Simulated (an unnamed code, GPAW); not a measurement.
## Optical response of TlSbO2 (model structure)

Aim: the dielectric function of TlSbO2 (model structure), and the optical constants that follow from it. The structure is a model built here, which may or may not match a known phase. It was built so: All Bi replaced by Sb and S replaced by O in the R-3m structure of TlBiS2. The cell is first relaxed with the unnamed code.

Program: GPAW 26.7.0. Level of theory: DFT, PBE, plane-wave PAW (GPAW data sets), scalar-relativistic, RPA, optical limit. Results are calculated unless marked as measured.

## (1) Starting point

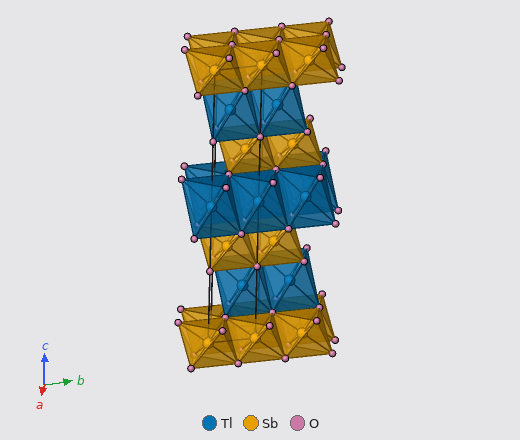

The starting structure, seen slightly off an axis (thallium blue, antimony orange, oxygen pink). 1×2×1 cells are drawn. This picture shows the conventional cell, with its axes. Some periodic images of atoms are drawn too.

## (2) Relaxation

Spectra hang on bond lengths, so the cell is first brought to its minimum.

This step: DFT, PBE, plane-wave PAW, default files, scalar-relativistic, relaxation (unnamed code).

input.yaml reads:

```yaml
crystal:
  lattice:
    - [1.7326155787, 1.0003260708, 6.15575772]
    - [-1.7326155787, 1.0003260708, 6.15575772]
    - [0.0, -2.0006521415, 6.15575772]
  atoms:
    - { symbol: Tl, position: [0.5, 0.5, 0.5] }
    - { symbol: Sb, position: [0.0, 0.0, 0.0] }
    - { symbol: O, position: [0.7376, 0.7376, 0.7376] }
    - { symbol: O, position: [0.2624, 0.2624, 0.2624] }
kpoints:
  mp_grid: { grid: [8, 8, 8] }
scf:
  occupations: { method: fermi_dirac, width: 0.05 }
hamiltonian:
  xc: pbe
output:
  forces: true
  stress: true
relax:
  f_tol: 0.02
  max_steps: 50
  cell: {}
```

The run is started by

```sh
dft run input.yaml --threads 1 --pin off --max-ram 4096MiB --backend cpu --events-out ev --progress --plain --runs-dir out
```

Numbers of over 12 decimals in the logs are rounded to 6 here.

The program printed:

```text
basis.fft_grid_basis auto: the FFT boxes are laid along the combinations [[1, 0, -1], [0, 1, -1], [0, 0, 1]] of the cell's own vectors, 3.465, 3.465 and 6.473 Å long. The dense box has 24×24×45 points. Along the cell's own vectors, as sized, it would have 45×45×45, 3.52 times as many. Of the 12 symmetry operations that the crystal satisfies within crystal.symmetry.tolerance (time reversal apart; of a slab, those that [...]
Engine: dft, aarch64-unknown-linux-gnu
Pseudopotentials: kind: paw
Pseudopotential: Tl, paw, valence charge 13, recommended cutoff 420 eV (normal), Tl.paw
Pseudopotential: Sb, paw, valence charge 15, recommended cutoff 420 eV (normal), Sb.paw
Pseudopotential: O, paw, valence charge 6, recommended cutoff 420 eV (normal), O.paw
Functional definition: PBE
  parameter kappa = 0.804
  parameter beta = 0.066725
  exchange = pbe_x(kappa = kappa, mu = beta*pi^2/3)
  correlation = pbe_c(beta = beta)
Crystal: 4 atoms, lattice volume = 64.014 Å³
Basis set: ecut = 420 eV, 1257 PW (Γ), FFT grids on a1−a3, a2−a3, a3, exchange–correlation on 48×48×90 points (8 copies of the dense FFT grid, shifted against one another)
Bands: 24, of which v1, the nominal top of the filled ones, is band 20 counted from 1 (19 counted from 0)
Symmetry: 12 space group operations
Space group: R-3m (ITA 166), of the structure as read, at distance tolerance 4.0e-5 Å
k-points: 65 of 512
Non-local potential: Tl, projectors of the file, l = 0: 2, l = 1: 2, l = 2: 2, l = 3: 1
Non-local potential: Sb, projectors of the file, l = 0: 2, l = 1: 2, l = 2: 2, l = 3: 2
Non-local potential: O, projectors of the file, l = 0: 2, l = 1: 2, l = 2: 1
PAW form: soft (Blöchl's): semilocal exchange-correlation on the pseudo side does not see the compensation charge
PAW one-centre angular grid: Tl, 590 points (default); XC on 64 Gauss nodes
PAW one-centre angular grid: Sb, 590 points (default); XC on 64 Gauss nodes
PAW one-centre angular grid: O, 110 points (default); XC on 64 Gauss nodes
Initial density: superposition of atomic densities (neutral atoms: chi_scale 0, normalization atom), corrected by the library's trained network
Initial wavefunctions: pseudopotential atomic-orbital guess
Functional: x = pbe(κ = 0.804, μ = 0.219515), c = pbe(β = 0.066725)
SCF iter   1: F=—  HF=-19061.225401 eV  |F-HF|=—  |Δ(HF+E_count)|=         —  Δρ=2.97e-3  dr2=8.25e-3  ethr=1.77e-3  ⟨swp⟩=6.2  Hψ=7676  notcnv=0
preconditioner: auto → Resta (q_TF=auto, 2.523 Å⁻¹)  ε∞=5.7  [insulator: Δε(μ)=0.360 eV  Ē_g=11.687 eV  σ=0.050 eV  W_gap=0.95  n_scr=22 (ndim 8)  ℏωp=25.4 eV  f_vac=0.000  D(μ)=0.03/eV (n_scr^D=0)  ε∞_Penn≈5.7]
SCF iter   2: F=—  HF=-19061.224162 eV  |F-HF|=—  |Δ(HF+E_count)|=   1.24e-3  Δρ=1.55e-3  dr2=2.42e-3  ethr=2.06e-5  ⟨swp⟩=2.1  Hψ=2611  notcnv=0
SCF iter   3: F=—  HF=-19061.223894 eV  |F-HF|=—  |Δ(HF+E_count)|=   2.68e-4  Δρ=4.08e-4  dr2=1.25e-4  ethr=6.04e-6  ⟨swp⟩=2.3  Hψ=2195  notcnv=0
SCF iter   4: F=—  HF=-19061.223856 eV  |F-HF|=—  |Δ(HF+E_count)|=   3.77e-5  Δρ=1.36e-4  dr2=9.44e-6  ethr=3.13e-7  ⟨swp⟩=2.0  Hψ=2858  notcnv=0
SCF iter   5: F=—  HF=-19061.223868 eV  |F-HF|=—  |Δ(HF+E_count)|=   1.14e-5  Δρ=1.94e-5  dr2=2.97e-7  ethr=2.36e-8  ⟨swp⟩=2.0  Hψ=2862  notcnv=0
SCF iter   6: F=-19061.223868 eV  HF=-19061.223868 eV  |F-HF|=2.69e-10  |Δ(HF+E_count)|=   2.97e-8  Δρ=4.69e-6  dr2=1.88e-8  ethr=2.50e-10  ⟨swp⟩=4.4  Hψ=5449  notcnv=0
SCF 1 converged in 6 iterations: F = -19061.223868 eV  dr2 = 1.88e-8
  greatest PAW one-centre occupation: 0.997 electrons in one spin orbital (limit 2), on the Sb atom at site 1 (counted from 0), in its partial waves of l = 2
relax step   1: F+E_penalty+E_count = -19061.22386787 eV  Δ(F+E_penalty+E_count) = +0.000e0 eV  max|allowed force component| = 1.067e0 eV/Å  Δτ_max = 0.0000 Å  P = +8.324 GPa  Ω = 64.014 Å³  (6 SCF iters, dr2 threshold 1.00e-7 eV, accepted)
Crystal: 4 atoms, lattice volume = 72.802 Å³
Basis set: ecut = 420 eV, 1419 PW (Γ), FFT grids on a1−a3, a2−a3, a3, exchange–correlation on 48×48×90 points (8 copies of the dense FFT grid, shifted against one another)
Initial density: handed on by an earlier stage of this run
Initial wavefunctions: those handed on with the density
iter 1 solved again at ethr=3.40e-4 eV; its pass at ethr=3.10e-3 eV (dr2=1.36e-1 eV) is discarded
SCF iter   1: F=—  HF=-19061.565137 eV  |F-HF|=—  |Δ(HF+E_count)|=         —  Δρ=1.55e-2  dr2=1.39e-1  ethr=3.40e-4  ⟨swp⟩=1.0  Hψ=9233  notcnv=0
preconditioner: auto → Resta (q_TF=auto, 2.469 Å⁻¹)  ε∞=5.4  [insulator: Δε(μ)=0.164 eV  Ē_g=11.422 eV  σ=0.050 eV  W_gap=0.64  n_scr=22 (ndim 8)  ℏωp=23.8 eV  f_vac=0.002  D(μ)=0.37/eV (n_scr^D=0)  ε∞_Penn≈5.4]
SCF iter   2: F=—  HF=-19061.538537 eV  |F-HF|=—  |Δ(HF+E_count)|=   2.66e-2  Δρ=6.90e-3  dr2=3.31e-2  ethr=3.40e-4  ⟨swp⟩=2.0  Hψ=1811  notcnv=0
preconditioner: auto → Kerker (q_TF=auto, 2.469 Å⁻¹)  [metal: Δε(μ)=0.118 eV  Ē_g=11.434 eV  σ=0.050 eV  W_gap=0.48  n_scr=22 (ndim 8)  ℏωp=23.8 eV  f_vac=0.001  D(μ)=0.45/eV (n_scr^D=2)]
SCF iter   3: F=—  HF=-19061.532378 eV  |F-HF|=—  |Δ(HF+E_count)|=   6.16e-3  Δρ=1.34e-3  dr2=2.38e-3  ethr=8.26e-5  ⟨swp⟩=2.2  Hψ=2624  notcnv=0
SCF iter   4: F=—  HF=-19061.532146 eV  |F-HF|=—  |Δ(HF+E_count)|=   2.32e-4  Δρ=3.32e-4  dr2=2.67e-4  ethr=5.94e-6  ⟨swp⟩=2.4  Hψ=2666  notcnv=0
SCF iter   5: F=—  HF=-19061.532104 eV  |F-HF|=—  |Δ(HF+E_count)|=   4.23e-5  Δρ=1.12e-4  dr2=2.23e-5  ethr=6.68e-7  ⟨swp⟩=2.0  Hψ=2047  notcnv=0
SCF iter   6: F=—  HF=-19061.532103 eV  |F-HF|=—  |Δ(HF+E_count)|=   8.83e-7  Δρ=3.85e-5  dr2=1.92e-6  ethr=5.58e-8  ⟨swp⟩=2.0  Hψ=2062  notcnv=0
SCF iter   7: F=-19061.532103 eV  HF=-19061.532103 eV  |F-HF|=7.03e-8  |Δ(HF+E_count)|=   3.00e-7  Δρ=1.30e-5  dr2=2.64e-7  ethr=1.00e-9  ⟨swp⟩=4.7  Hψ=5560  notcnv=0
SCF 2 converged in 7 iterations: F = -19061.532103 eV  dr2 = 2.64e-7
relax step   2: F+E_penalty+E_count = -19061.53210276 eV  Δ(F+E_penalty+E_count) = -3.082e-1 eV  max|allowed force component| = 4.405e-2 eV/Å  Δτ_max = 0.1958 Å  P = -2.401 GPa  Ω = 72.802 Å³  energy of the carried Pulay correction = -2.106e-2 eV  (7 SCF iters, dr2 threshold 4.00e-7 eV, accepted)
Crystal: 4 atoms, lattice volume = 71.117 Å³
Basis set: ecut = 420 eV, 1371 PW (Γ), FFT grids on a1−a3, a2−a3, a3, exchange–correlation on 48×48×90 points (8 copies of the dense FFT grid, shifted against one another)
iter 1 solved again at ethr=1.78e-5 eV; its pass at ethr=3.10e-3 eV (dr2=7.13e-3 eV) is discarded
SCF iter   1: F=—  HF=-19061.560637 eV  |F-HF|=—  |Δ(HF+E_count)|=         —  Δρ=1.54e-3  dr2=7.21e-3  ethr=1.78e-5  ⟨swp⟩=1.9  Hψ=9167  notcnv=0
preconditioner: auto → Kerker (q_TF=auto, 2.479 Å⁻¹)  [metal: Δε(μ)=0.114 eV  Ē_g=11.633 eV  σ=0.050 eV  W_gap=0.46  n_scr=22 (ndim 8)  ℏωp=24.1 eV  f_vac=0.000  D(μ)=0.62/eV (n_scr^D=2)]
SCF iter   2: F=—  HF=-19061.560041 eV  |F-HF|=—  |Δ(HF+E_count)|=   5.97e-4  Δρ=1.10e-3  dr2=4.68e-3  ethr=1.78e-5  ⟨swp⟩=1.0  Hψ=1560  notcnv=0
SCF iter   3: F=—  HF=-19061.559043 eV  |F-HF|=—  |Δ(HF+E_count)|=   9.98e-4  Δρ=3.85e-4  dr2=7.57e-4  ethr=1.17e-5  ⟨swp⟩=1.1  Hψ=1566  notcnv=0
SCF iter   4: F=—  HF=-19061.558879 eV  |F-HF|=—  |Δ(HF+E_count)|=   1.64e-4  Δρ=1.07e-4  dr2=1.01e-5  ethr=1.89e-6  ⟨swp⟩=2.0  Hψ=1976  notcnv=0
SCF iter   5: F=—  HF=-19061.558844 eV  |F-HF|=—  |Δ(HF+E_count)|=   3.50e-5  Δρ=3.24e-5  dr2=7.90e-7  ethr=2.52e-8  ⟨swp⟩=2.2  Hψ=2207  notcnv=0
SCF iter   6: F=-19061.558845 eV  HF=-19061.558845 eV  |F-HF|=8.29e-10  |Δ(HF+E_count)|=   4.89e-7  Δρ=7.78e-6  dr2=4.38e-8  ethr=1.00e-9  ⟨swp⟩=4.8  Hψ=5561  notcnv=0
SCF 3 converged in 6 iterations: F = -19061.558845 eV  dr2 = 4.38e-8
relax step   3: F+E_penalty+E_count = -19061.55884453 eV  Δ(F+E_penalty+E_count) = -2.674e-2 eV  max|allowed force component| = 2.736e-2 eV/Å  Δτ_max = 0.0009 Å  P = -0.161 GPa  Ω = 71.117 Å³  energy of the carried Pulay correction = -1.723e-2 eV  (6 SCF iters, dr2 threshold 4.00e-7 eV, accepted)
[...]
relax step   4: F+E_penalty+E_count = -19061.56010690 eV  Δ(F+E_penalty+E_count) = -1.262e-3 eV  max|allowed force component| = 5.044e-3 eV/Å  Δτ_max = 0.0046 Å  P = +0.025 GPa  Ω = 70.940 Å³  energy of the carried Pulay correction = -1.682e-2 eV  (6 SCF iters, dr2 threshold 2.92e-7 eV, accepted)
[...]
relax step   5: F+E_penalty+E_count = -19061.59089280 eV  Δ(F+E_penalty+E_count) = -3.079e-2 eV  max|allowed force component| = 5.934e-3 eV/Å  Δτ_max = 0.0000 Å  P = +0.631 GPa  Ω = 70.940 Å³  stress off target by 9.23e-1 GPa  SCF on the basis re-selected at this cell (its energy is not comparable with the rows above)  (7 SCF iters)
[...]
relax step   6: F+E_penalty+E_count = -19061.59135654 eV  Δ(F+E_penalty+E_count) = -4.637e-4 eV  max|allowed force component| = 1.189e-2 eV/Å  Δτ_max = 0.0021 Å  P = +0.104 GPa  Ω = 71.430 Å³  energy of the carried Pulay correction = -1.200e-3 eV  (6 SCF iters, dr2 threshold 4.00e-7 eV, accepted)
[...]
relax step   7: F+E_penalty+E_count = -19061.59110851 eV  Δ(F+E_penalty+E_count) = +2.480e-4 eV  max|allowed force component| = 2.376e-3 eV/Å  Δτ_max = 0.0035 Å  P = -0.012 GPa  Ω = 71.587 Å³  energy of the carried Pulay correction = -1.598e-3 eV  (6 SCF iters, dr2 threshold 8.75e-8 eV, accepted)
iter 1 solved again at ethr=3.68e-8 eV; its pass at ethr=3.10e-3 eV (dr2=1.47e-5 eV) is discarded
SCF iter   1: F=—  HF=-19061.592755 eV  |F-HF|=—  |Δ(HF+E_count)|=         —  Δρ=8.52e-5  dr2=6.02e-7  ethr=3.68e-8  ⟨swp⟩=3.3  Hψ=12359  notcnv=0
SCF iter   2: F=—  HF=-19061.592771 eV  |F-HF|=—  |Δ(HF+E_count)|=   1.57e-5  Δρ=4.22e-5  dr2=1.17e-7  ethr=1.51e-9  ⟨swp⟩=2.0  Hψ=2106  notcnv=0
SCF iter   3: F=—  HF=-19061.592776 eV  |F-HF|=—  |Δ(HF+E_count)|=   5.17e-6  Δρ=6.09e-6  dr2=7.59e-9  ethr=2.92e-10  ⟨swp⟩=2.0  Hψ=2537  notcnv=0
SCF iter   4: F=—  HF=-19061.592776 eV  |F-HF|=—  |Δ(HF+E_count)|=   6.87e-8  Δρ=3.56e-7  dr2=2.16e-10  ethr=1.90e-11  ⟨swp⟩=2.0  Hψ=2534  notcnv=0
SCF iter   5: F=—  HF=-19061.592776 eV  |F-HF|=—  |Δ(HF+E_count)|=  8.00e-11  Δρ=1.35e-7  dr2=6.34e-11  ethr=1.00e-12  ⟨swp⟩=1.0  Hψ=1562  notcnv=0
SCF iter   6: F=-19061.592776 eV  HF=-19061.592776 eV  |F-HF|=3.64e-12  |Δ(HF+E_count)|=    0.00e0  Δρ=3.01e-8  dr2=2.11e-12  ethr=1.00e-12  ⟨swp⟩=4.6  Hψ=5160  notcnv=0
SCF 8 converged in 6 iterations: F = -19061.592776 eV  dr2 = 2.11e-12
relax step   8: F+E_penalty+E_count = -19061.59277632 eV  Δ(F+E_penalty+E_count) = -1.668e-3 eV  max|allowed force component| = 2.527e-3 eV/Å  Δτ_max = 0.0000 Å  P = -0.002 GPa  Ω = 71.587 Å³  stress off target by 4.54e-2 GPa  SCF on the basis re-selected at this cell (its energy is not comparable with the rows above)  (6 SCF iters)
basis re-selected at this cell: Δ(F+E_penalty+E_count) = -1.668e-3 eV, ΔP = +0.010 GPa vs the last step (what re-selecting the basis moved, of the pressure what is left beyond the Pulay correction that the steps carried, after the strain that the cell walked since its last selection, with what the two solves' SCF thresholds leave and, on support functions, any second-order correction that the steps lacked; it is no m [...]
SCF converged after 6 iterations
Free energy (F): -19061.592776 eV
Harris-Foulkes:  -19061.592776 eV  (|F-HF|=3.64e-12)
Internal energy: -19061.586985 eV  (E = F + TS)
E sigma→0 (E₀):  -19061.589881 eV
Entropy (-TS):   -0.005792 eV (-1.448 meV/atom)
Fermi energy:    9.748071 eV
--- Per-component energies (eV) ---
  E_band       = -153.857682
  E_kinetic    = 884.742818
  E_local      = -3095.056082  (includes V_loc(G=0)·N_el)
  E_nonlocal   = 774.270983
  E_hartree    = 1268.946110
  E_xc         = -517.146959
  E_vxc        = -426.652005  (∫ρ·V_xc dr)
  E_paw        = -15049.709897  (= ΣΔE_a)
  E_vpaw       = -829.060365  (= ΣTr[D̂ρ^β])
  E_aug_tail   = 0.004741  (compensation charges beyond the density's cutoff)
  E_ewald      = -3327.638699
  E_smearing   = -0.005792  (= −TS)
  E_closure    = 0.000000  (closes the sum)
  Σ components = -19061.592776   (vs F -19061.592776, Δ=0.00e0)
--- Forces (eV/Å), atoms counted from 1 ---
  atom   1  Tl     0.00000000     0.00000000    -0.00000000
  atom   2  Sb     0.00000000     0.00000000     0.00000000
  atom   3  O      0.00000000    -0.00000000    -0.00252671
  atom   4  O      0.00000000     0.00000000     0.00252671
  max |Σ_I F_I| component: 8.67e-19 eV/Å
--- Stress (GPa, compression-positive) ---
       -0.025715       0.000000       0.000000
        0.000000      -0.025715       0.000000
        0.000000       0.000000       0.045376
  P = ⅓ Tr σ = -0.0020 GPa (-0.020 kbar)
--- Relaxed structure (6 steps of the walk, 6 accepted, 2 SCFs on fresh bases) ---
  F+E_penalty+E_count = -19061.59277632 eV   max|allowed force component| = 2.527e-3 eV/Å   (the final SCF, on the basis selected at the relaxed cell)
  cell:  # Å, volume = 71.5867 Å³
    - [1.773222, 1.023770, 6.572272]
    - [-1.773222, 1.023770, 6.572272]
    - [0, -2.047541, 6.572272]
  atoms:
    - { symbol: Tl, position: [0.500000, 0.500000, 0.500000] }
    - { symbol: Sb, position: [0, 0, 0] }
    - { symbol: O, position: [0.726992, 0.726992, 0.726992] }
    - { symbol: O, position: [0.273008, 0.273008, 0.273008] }
```

Elapsed: 37 s, on 1 thread of Arm Neoverse V2, shared host; peak memory 0.4 GiB.

The steps of the relaxation:

```tsv
step	energy less that of the first step (eV)	largest force component (eV/Å)	pressure (GPa)	volume (Å³)
1	0.0000	1.0669	8.32	64.01
2	-0.3082	0.0440	-2.40	72.80
3	-0.3350	0.0274	-0.16	71.12
4	-0.3362	0.0050	0.02	70.94
5*	-0.3670	0.0059	0.63	70.94
6	-0.3675	0.0119	0.10	71.43
7	-0.3672	0.0024	-0.01	71.59
8*	-0.3689	0.0025	0.00	71.59
```

Relaxation steps marked * repeat the geometry before them on a plane-wave basis chosen anew for their cell, so energy and pressure can jump there.

The run keeps the 12 symmetry operations that it works with, so distortions that break them were not tested.

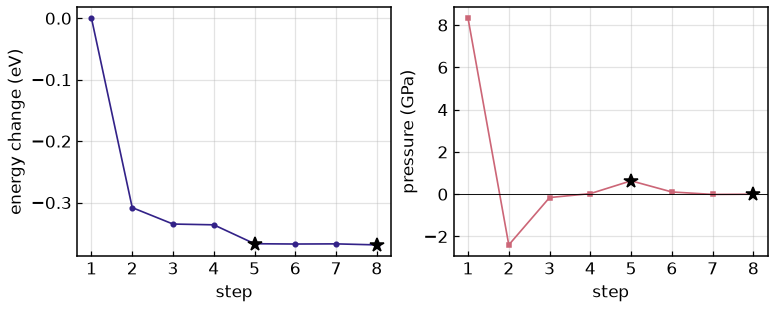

Energy and pressure along the relaxation. Stars mark steps on a basis chosen anew.

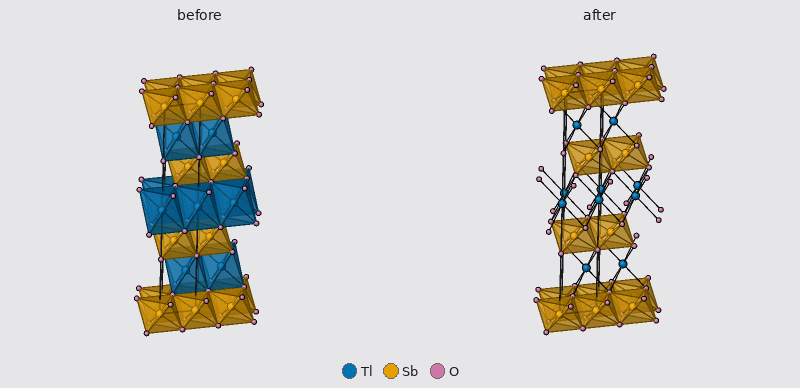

Before and after, at one scale.

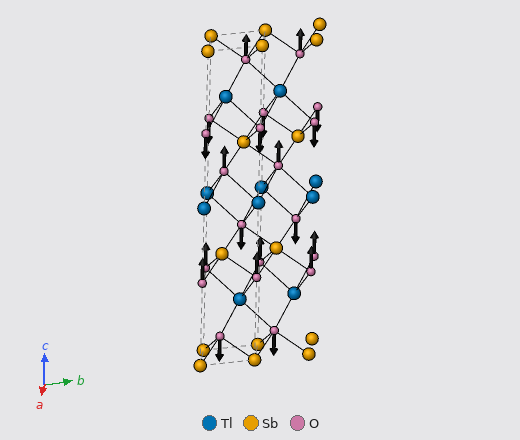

Displacements in the relaxation, exaggerated, measured against the changing cell; the longest in the cell stands for 0.21 Å. Bonds to atoms that aren't drawn are left out. 1×2×1 conventional cells are drawn. Some periodic images of atoms are drawn too.

```tsv
conventional cell, symmetrised	before	after	change
a (Å)	3.465	3.546	+2.3 %
b (Å)	3.465	3.546	+2.3 %
c (Å)	18.467	19.717	+6.8 %
volume (Å³/atom)	16.00	17.90	+11.8 %
```

The atoms that moved most (Å, as changes of fractional coordinates times the final cell):

```tsv
atom	dx	dy	dz	length
O3	0.000	0.000	-0.209	0.209
O4	0.000	0.000	0.209	0.209
```

The relaxed structure:

```
Tl Sb O
1.0
     1.77322    1.02377    6.57227
    -1.77322    1.02377    6.57227
     0.00000   -2.04754    6.57227
Tl Sb O
1 1 2
Direct
  0.50000 0.50000 0.50000
  0.00000 0.00000 0.00000
  0.72699 0.72699 0.72699
  0.27301 0.27301 0.27301
```

The relaxation ends with a largest force component of 0.0025 eV/Å and a pressure of 0.00 GPa.

[end of part 1 of 2]

[Machine, clock and banner lines and Python warnings are left out of the logs.]

[Logs are printed without paths, hosts, clocks, repeated set-up lines and the standing remarks that a program may print on its own settings, such as how far it seeks lower states.]

[Hosts, paths, dates, database ids (printed as entryN), source tags and the programs' standing remarks are cut or masked in the printed files.]
